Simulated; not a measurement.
# The band structure of 1T-ZnBr₂ bilayer in an electric field

1T-ZnBr₂ bilayer; a = 3.745 Å in the plane. Calculated with the PBE functional (a plane-wave cutoff of 420 eV and 18 × 18 × 1 k-points). The field stands at right angles to the layer. Each panel has its zero at its own valence-band top.

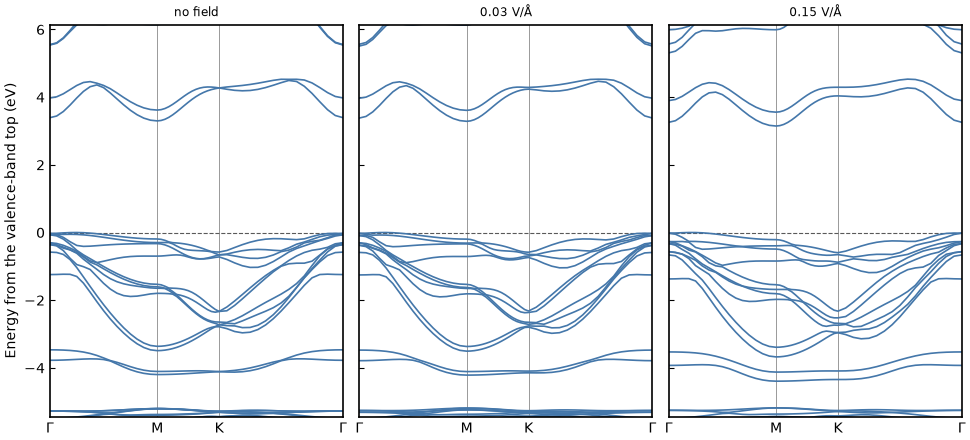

| field | gap on the path (eV) | smallest vertical gap (eV) | valence top | conduction bottom |
| --- | --- | --- | --- | --- |
| no field | 3.30 | 3.42 | between Γ and M (about 25 % of the way from Γ) | M |
| 0.03 V/Å | 3.29 | 3.41 | between Γ and M (about 25 % of the way from Γ) | M |
| 0.15 V/Å | 3.15 | 3.28 | between Γ and M (about 19 % of the way from Γ) | M |

The gap on this path is largest with no field, 3.30 eV, and smallest with 0.15 V/Å, 3.15 eV. Gaps from PBE tend to fall short of measured ones, often by a third or more. Spin–orbit coupling isn't included.

Wall times of the underlying runs (PBE-D3(BJ), ZnBr2, 6 atoms, k-mesh 18×18×1, cutoff 420 eV), all on 4 threads of Arm Neoverse V1, shared host:

| run | runs | wall time |
| --- | --- | --- |
| SCF, bands and DOS | 1 | 30 s |
| SCF and bands | 2 | 21 to 22 s each |
